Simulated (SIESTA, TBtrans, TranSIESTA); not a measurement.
# 4 layers of Pt in Ni(111), on the host's in-plane sites: electron transport, part 3 of 4

How much does the conductance of 4 layers of Pt in Ni(111), on the host's in-plane sites change when one lead's moments are turned? The current runs along the third cell vector; the first and last atoms are layers of the leads.

SIESTA 5.4.2, TranSIESTA 5.4.2 and TBtrans 5.4.2; PBE, numerical atomic orbitals (SZP), PseudoDojo norm-conserving files converted to PSML; Green functions with half-infinite leads (the session's first sound run).

So far. Step 2 (One principal layer of the lead): SIESTA lists orbital radii in bohr. The longest on the lead's atoms, 6.17 bohr, is 3.26 Å, so two such orbitals overlap up to 6.53 Å; the nearest atoms of layers two apart are 14.30 Å apart. The projectors of the pseudopotentials let the Hamiltonian reach a little farther than the overlap. Step 3 (The junction at zero bias, case parallel): The open region is not held to a fixed charge; it ends 3.0e-5 electron over neutrality, which is small.

## (4) T(E) at 0 V, case parallel

This step: PBE, numerical atomic orbitals (SZP), PseudoDojo norm-conserving files converted to PSML; open system by non-equilibrium Green functions (TBtrans 5.4.2).

T(E) comes from the Green function of the saved Hamiltonian with both leads attached, energy by energy.

TBT.fdf

```
TS.Voltage 0 eV
%block TBT.k
  20 0 0 0.0
  0 20 0 0.0
  0 0 1 0.0
%endblock TBT.k
%block TBT.Contour.line
  from -1.02 eV to 1.02 eV
  delta 0.04 eV
  method mid-rule
%endblock TBT.Contour.line
TBT.T.Bulk true
TBT.DOS.Gf true
TBT.T.Eig 0
TBT.Elecs.Eta 0.0001 eV
%include DEV.fdf
```

Started as:

```
> OMP_NUM_THREADS=1 mpirun -n 4 tbtrans TBT.fdf > parallel.tbt0.out
```

Output:

```text
[set-up: chosen lines alone; mixer, timer, moment and ruler lines and repeats of a warning are left out throughout]
                           *  WELCOME TO TBtrans  *
reinit: Reading from file TBT.fdf
reinit: System Label: DEV
tbt: Number of transport k-points = 202
tbt: Electronic temperature (reference)             =  300.0000 K
tbt: No applied bias
tbt:           >> Electrodes <<
tbt: >> Left
tbt:   Chemical shift                               =    0.000000 eV
tbt:   Electronic temperature                       =  300.000000 K
tbt:   Electrode self-energy imaginary Eta          =  0.1000E-03 eV
tbt: >> Right
tbt:   Chemical shift                               =    0.000000 eV
tbt:   Electronic temperature                       =  300.000000 K
tbt:   Electrode self-energy imaginary Eta          =  0.1000E-03 eV
ts:              >> TBtrans contour <<
 Left principal cell is perfect!
 Right principal cell is perfect!
Region (12): [A]-device
  [ 7 -- 18 ]
  [ 1 -- 6 ]
  [ 7 -- 9 ]
  [ 19 -- 24 ]
  [ 16 -- 18 ]
Region (5): [TRI] device region
tbt: [memory] sum of electrode and sparse: 5.808 MB
tbt: Estimated file size of DEV.TBT_UP.nc: 12.392 MB
[...]
Currents (ensure entire Fermi function window):
Left -> Right, V [V] / I [A]:  0.00000     V /  0.00000     A
Left -> Right, V [V] / P [W]:  0.00000     V /  0.00000     W
[...]
tbt: Estimated file size of DEV.TBT_DN.nc: 12.392 MB
[...]
Currents (ensure entire Fermi function window):
Left -> Right, V [V] / I [A]:  0.00000     V /  0.00000     A
Left -> Right, V [V] / P [W]:  0.00000     V /  0.00000     W
```

Elapsed: 4.6 min, on 4 MPI ranks of Arm Neoverse V1, shared host; peak memory 0.27 GiB.

This step gave:

```
transmission of spin up   : 0.4556
transmission of spin down : 0.6520
open channels, spin up    : 0.6669
open channels, spin down  : 1.755
conductance               : 0.5512 G₀
conductance per area      : 7.96e14 S/m²
```

Each spin. Table of transmission by energy, zero at the Fermi level:

```
energy (eV)     up   down
     -1.000  0.908  0.438
     -0.920  0.989  0.457
     -0.800   1.04  0.452
     -0.760   1.04  0.456
     -0.720  0.939  0.449
     -0.600  0.517  0.533
     -0.520  0.377  0.556
     -0.400  0.422  0.671
     -0.320  0.444  0.662
     -0.200  0.429  0.692
     -0.120  0.417  0.684
     -0.040  0.452  0.723
      0.000  0.456  0.652
      0.120  0.402  0.606
      0.200  0.389  0.550
      0.320  0.391  0.536
      0.400  0.374  0.469
      0.480  0.337  0.401
      0.600  0.310  0.358
      0.720  0.289  0.337
      0.800  0.273  0.330
      0.880  0.250  0.316
      1.000  0.217  0.268
```

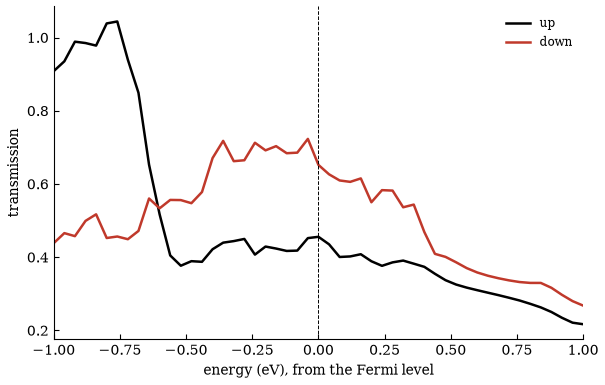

Transmission against energy.

At the mean Fermi level; k in fractions of b1, b2. Transmission by k, spin up, the first 40 of 202 rows:

```
   k1         k2  weight         t
-0.45  -2.80e-18   0.005   0.03833
 -0.4   9.44e-18   0.005    0.7767
-0.35  -1.37e-17   0.005    0.9388
 -0.3  -1.94e-17   0.005    0.9412
-0.25  -7.52e-18   0.005    0.9816
 -0.2   4.72e-18   0.005    0.9984
-0.15  -9.71e-18   0.005    0.9283
 -0.1   2.36e-18   0.005    0.6985
-0.05   1.18e-18   0.005  1.35e-10
    0          0  0.0025  2.41e-14
  0.5   1.50e-17  0.0025    0.0191
-0.45       0.05   0.005   0.09902
 -0.4       0.05   0.005    0.8977
-0.35       0.05   0.005    0.8214
 -0.3       0.05   0.005   0.02158
-0.25       0.05   0.005    0.9361
 -0.2       0.05   0.005    0.9872
-0.15       0.05   0.005    0.9995
 -0.1       0.05   0.005    0.7548
-0.05       0.05   0.005    0.4769
    0       0.05   0.005  1.35e-10
 0.05       0.05   0.005  1.34e-10
  0.1       0.05   0.005    0.4768
 0.15       0.05   0.005    0.7548
  0.2       0.05   0.005    0.9994
 0.25       0.05   0.005    0.9872
  0.3       0.05   0.005    0.9361
 0.35       0.05   0.005   0.02179
  0.4       0.05   0.005    0.8215
 0.45       0.05   0.005    0.8976
  0.5       0.05   0.005   0.09903
-0.45        0.1   0.005  9.25e-12
 -0.4        0.1   0.005  1.44e-10
-0.35        0.1   0.005    0.3024
 -0.3        0.1   0.005    0.9997
-0.25        0.1   0.005   0.01453
 -0.2        0.1   0.005    0.9153
-0.15        0.1   0.005    0.9821
 -0.1        0.1   0.005     0.999
-0.05        0.1   0.005    0.7548
```

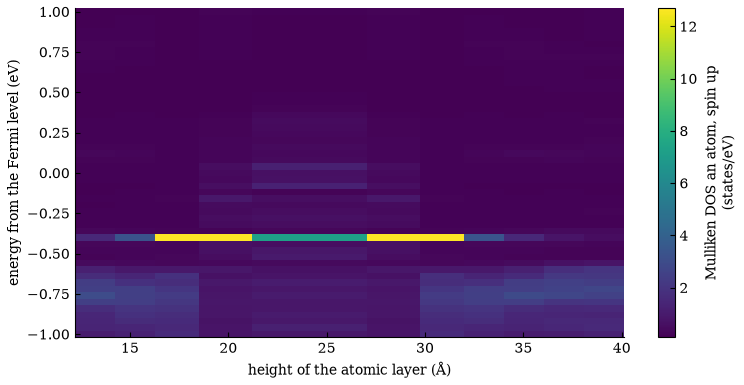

Mulliken DOS an atom, spin up over height of the atomic layer and energy from the Fermi level.

At the mean Fermi level; k in fractions of b1, b2. Transmission by k, spin down, the first 40 of 202 rows:

```
   k1         k2  weight        t
-0.45  -2.80e-18   0.005   0.1233
 -0.4   9.44e-18   0.005   0.0834
-0.35  -1.37e-17   0.005   0.9578
 -0.3  -1.94e-17   0.005        1
-0.25  -7.52e-18   0.005   0.9757
 -0.2   4.72e-18   0.005    1.305
-0.15  -9.71e-18   0.005    1.122
 -0.1   2.36e-18   0.005    1.768
-0.05   1.18e-18   0.005    1.146
    0          0  0.0025  0.08895
  0.5   1.50e-17  0.0025   0.1437
-0.45       0.05   0.005  0.08265
 -0.4       0.05   0.005   0.9552
-0.35       0.05   0.005   0.8866
 -0.3       0.05   0.005   0.1004
-0.25       0.05   0.005   0.9984
 -0.2       0.05   0.005   0.9294
-0.15       0.05   0.005    1.269
 -0.1       0.05   0.005    1.062
-0.05       0.05   0.005    1.282
    0       0.05   0.005    1.147
 0.05       0.05   0.005    1.146
  0.1       0.05   0.005    1.283
 0.15       0.05   0.005    1.061
  0.2       0.05   0.005    1.269
 0.25       0.05   0.005   0.9294
  0.3       0.05   0.005   0.9984
 0.35       0.05   0.005   0.1004
  0.4       0.05   0.005   0.8863
 0.45       0.05   0.005    0.926
  0.5       0.05   0.005  0.08254
-0.45        0.1   0.005  3.34e-7
 -0.4        0.1   0.005   0.3302
-0.35        0.1   0.005   0.9869
 -0.3        0.1   0.005   0.9018
-0.25        0.1   0.005  0.03329
 -0.2        0.1   0.005   0.9906
-0.15        0.1   0.005   0.8562
 -0.1        0.1   0.005   0.8317
-0.05        0.1   0.005    1.062
```

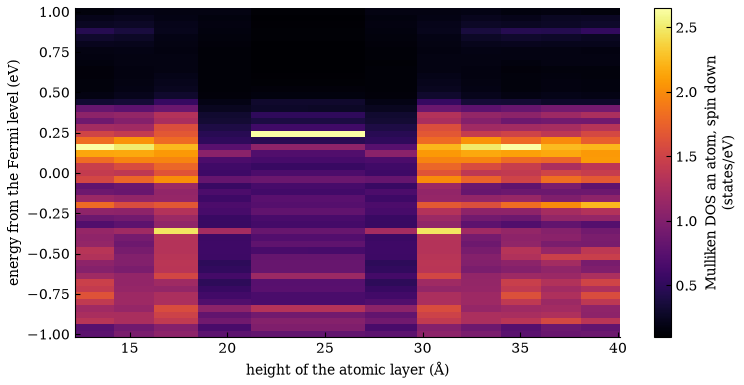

Mulliken DOS an atom, spin down over height of the atomic layer and energy from the Fermi level.

Each spin. Open channels of the lead against energy, zero at the Fermi level:

```
energy (eV)     up   down
     -1.000   1.68   1.26
     -0.920   1.81   1.49
     -0.800   2.07   1.58
     -0.720   2.00   1.56
     -0.600   1.16   1.43
     -0.520  0.547   1.53
     -0.400  0.666   1.43
     -0.320  0.607   1.37
     -0.200  0.652   1.66
     -0.120  0.637   1.47
      0.000  0.667   1.75
      0.120  0.697   1.85
      0.200  0.727   1.49
      0.320  0.727   1.04
      0.400  0.727  0.860
      0.480  0.727  0.665
      0.600  0.757  0.637
      0.720  0.787  0.667
      0.800  0.787  0.726
      0.880  0.787  0.775
      1.000  0.787  0.742
```

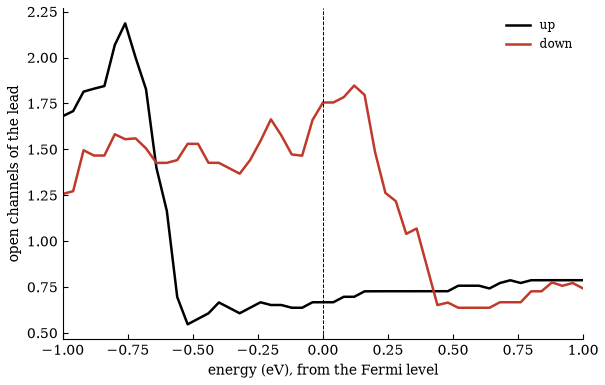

Open channels of the lead against energy.

The density of states has structure finer than the step of the table below, so its rows give means over 0.2 eV, whole bins alone (the curve runs from -1 to 1 eV). Peaks (eV: height): up -0.76: 24.2, -0.40: 77.8; down -0.84: 14.9, -0.36: 15.6, -0.20: 17.2, -0.04: 17.4, 0.16: 22.9.

Each spin; device region. Density of states against energy, zero at the Fermi level; means over each step; values in states/eV:

```
energy (eV)    up  down
       -0.8  20.2  13.6
       -0.6  12.1  12.5
       -0.4  18.9  12.0
       -0.2  3.37  12.2
        0.0  3.75  15.0
        0.2  2.80  18.1
        0.4  1.94  7.11
        0.6  1.61  1.91
        0.8  1.84  2.39
```

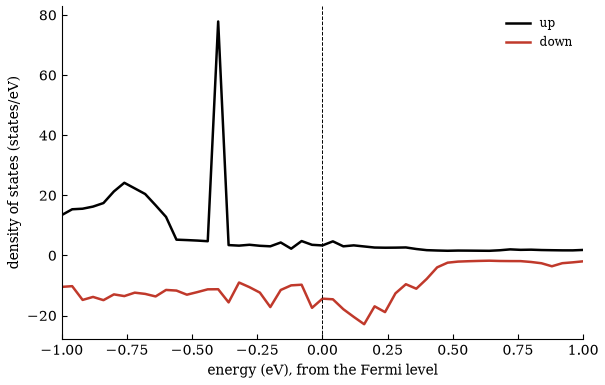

Density of states against energy. Down spins are drawn negative.

The conductance is 0.551 G0. By hand: With G0 = 2e²/h = 77.48 µS, G = 0.551 × 77.48 µS = 42.7 µS, a resistance of 23.4 kΩ a cell. Per area that is a resistance of 0.00126 Ω µm².

## (5) The second electrode, moments turned, case antiparallel

This step: PBE, numerical atomic orbitals (SZP), PseudoDojo norm-conserving files converted to PSML; periodic bulk run (SIESTA 5.4.2).

System of this step: principal layer of the right lead, moments turned. It takes space group Fm-3m (No. 225, cubic). The conventional cell has a = 3.520 Å, b = 3.520 Å, c = 3.520 Å, α = 90.00°, β = 90.00°, γ = 90.00°. Nearest to Ni lie 12 Ni at 2.49 Å.

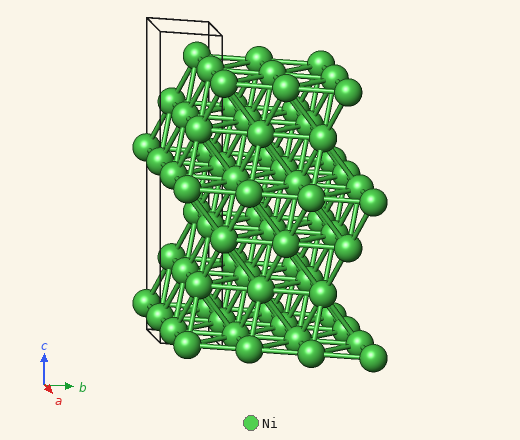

The cell of this step (nickel green). 3×3×1 cells are drawn. Some periodic images of atoms are drawn too.

With opposed moments the two leads differ, so the upper one needs an electrode run of its own, started with the moments turned.

ELECR.fdf

```
SystemLabel ELECR
NumberOfAtoms 6
NumberOfSpecies 2
%block ChemicalSpeciesLabel
  1 28 Ni
  2 78 Pt
%endblock ChemicalSpeciesLabel
LatticeConstant 1.0 Ang
%block LatticeVectors
  2.489016 0.000000 0.000000
  1.244508 2.155551 0.000000
  0.000000 0.000000 12.193638
%endblock LatticeVectors
AtomicCoordinatesFormat Ang
%block AtomicCoordinatesAndAtomicSpecies
  0.000000 0.000000 1.016136 1
  1.244508 0.718517 3.048409 1
  2.489016 1.437034 5.080682 1
  0.000000 0.000000 7.112955 1
  1.244508 0.718517 9.145228 1
  2.489016 1.437034 11.177501 1
%endblock AtomicCoordinatesAndAtomicSpecies
%block DM.InitSpin
  1 -0.70
  2 -0.70
  3 -0.70
  4 -0.70
  5 -0.70
  6 -0.70
%endblock DM.InitSpin
XC.Functional GGA
XC.Authors PBE
PAO.BasisSize SZP
PAO.EnergyShift 0.01 Ry
PAO.SplitNorm 0.15
Mesh.Cutoff 300 Ry
ElectronicTemperature 300 K
Spin polarized
MaxSCFIterations 200
SCF.MustConverge true
SCF.DM.Tolerance 0.0001
SCF.H.Tolerance 0.001 eV
SCF.Mixer.Method Pulay
SCF.Mixer.Weight 0.05
SCF.Mixer.History 10
WriteMullikenPop 1
%block kgrid.MonkhorstPack
  10 0 0 0.0
  0 10 0 0.0
  0 0 8 0.0
%endblock kgrid.MonkhorstPack
Diag.ParallelOverK true
TS.HS.Save true
TS.DE.Save true
```

Started as:

```
> OMP_NUM_THREADS=1 mpirun -n 4 siesta ELECR.fdf > antiparallel.lead2.out
```

Output:

```text
[set-up: chosen lines alone; mixer, timer, moment and ruler lines and repeats of a warning are left out throughout]
                           *  WELCOME TO SIESTA  *
reinit: Reading from file ELECR.fdf
reinit: System Label: ELECR
Semicore shell(s) with  8 electrons included in the valence for Ni
Semicore shell(s) with  8 electrons included in the valence for Pt
# WARNING: This information might be incomplete!
siesta: System type = bulk
initatomlists: Number of atoms, orbitals, and projectors:      6    78   108
redata: Spin configuration                          = collinear
redata: Mesh Cutoff                                 =   300.0000 Ry
redata: Max. number of SCF Iter                     =      200
Total number of electrons:   108.000000
siesta: k-grid: Number of k-points = 449
Attempting to read DM from file... Failed...
InitMesh: MESH = 24 x 24 x 128 = 73728
InitMesh: Mesh cutoff (required, used) =   300.000   304.548 Ry
[...]
iscf     Eharris(eV)        E_KS(eV)     FreeEng(eV)     dDmax    Ef(eV) dHmax(eV)
   scf:    1   -27373.071437   -27378.057431   -27378.079265  0.908078 -0.913461  7.684581
   scf:    2   -27380.580183   -27379.343296   -27379.365322  0.014322 -1.161329  6.788759
   scf:    3   -27385.237033   -27383.734921   -27383.758129  0.093632 -2.994284  0.206974
   scf:    4   -27383.745897   -27383.745997   -27383.768872  0.005237 -2.884696  0.370918
   scf:    5   -27383.766966   -27383.756310   -27383.778612  0.004680 -2.890087  0.156147
   scf:    6   -27383.758581   -27383.757550   -27383.779812  0.000918 -2.905185  0.059073
   scf:    7   -27383.758563   -27383.758123   -27383.780317  0.000745 -2.916886  0.018111
   scf:    8   -27383.758833   -27383.758471   -27383.780522  0.001409 -2.917547  0.027915
   scf:    9   -27383.758808   -27383.758637   -27383.780583  0.001049 -2.917663  0.008329
   scf:   10   -27383.758741   -27383.758692   -27383.780599  0.000486 -2.917719  0.008979
   scf:   11   -27383.758697   -27383.758695   -27383.780603  0.000045 -2.916879  0.005689
   scf:   12   -27383.758694   -27383.758694   -27383.780603  0.000020 -2.916869  0.005999
   scf:   13   -27383.758716   -27383.758706   -27383.780606  0.000061 -2.914688  0.000844
SCF Convergence by DM+H criterion
max |DM_out - DM_in|         :     0.0000610126
max |H_out - H_in|      (eV) :     0.0008441119
SCF cycle converged after 13 iterations
[...]
siesta: E_KS(eV) =           -27383.7587
[...]
Max    0.000155    constrained
[...]
siesta: Final energy (eV):
siesta:  Band Struct. =   -3978.802361
siesta:       Kinetic =   13032.338937
siesta:       Hartree =    7717.678947
siesta:         Edftu =       0.000000
siesta:       Eso     =       0.000000
siesta:    Ext. field =       0.000000
siesta:         Exch. =   -3330.927214
siesta:         Corr. =    -180.811323
siesta:     Bulk bias =       0.000000
siesta:   Exch.-corr. =   -3511.738536
siesta:  Ion-electron =  -28805.246084
siesta:       Ion-ion =  -15816.791971
siesta:       Ekinion =       0.000000
siesta: D3 dispersion =       0.000000
siesta:         Total =  -27383.758706
siesta:         Fermi =      -2.914688
[...]
WARNING: BASIS_ENTHALPY and BASIS_HARRIS_ENTHALPY files are deprecated. They will be removed in future releases.
[...]
Mulliken Atomic Populations:
Atom #   charge [q] valence [e]      Sz [e]  Species
     1     0.000035   17.999965   -0.722191  Ni
     2    -0.000047   18.000047   -0.722153  Ni
     3     0.000013   17.999987   -0.722174  Ni
     4     0.000014   17.999986   -0.722175  Ni
     5    -0.000047   18.000047   -0.722153  Ni
     6     0.000033   17.999967   -0.722191  Ni
-------------------------------------------
 Total    -0.000000               -4.333038
[...]
Job completed
Job completed
```

Wall time 22 s (4 MPI ranks); peak memory 0.7 GiB.

This step gave:

```
orbitals : 78
```

(Continued in part 4 of 4.)

[Logs are printed without paths, hosts, clocks, repeated set-up lines and the standing remarks that a program may print on its own settings, such as how far it seeks lower states.]

[Hosts, paths, dates, database ids (printed as entryN), source tags and the programs' standing remarks are cut or masked in the printed files.]

[The hand estimate by Mott's formula is printed only where it lies within 25 % of the full integral.]
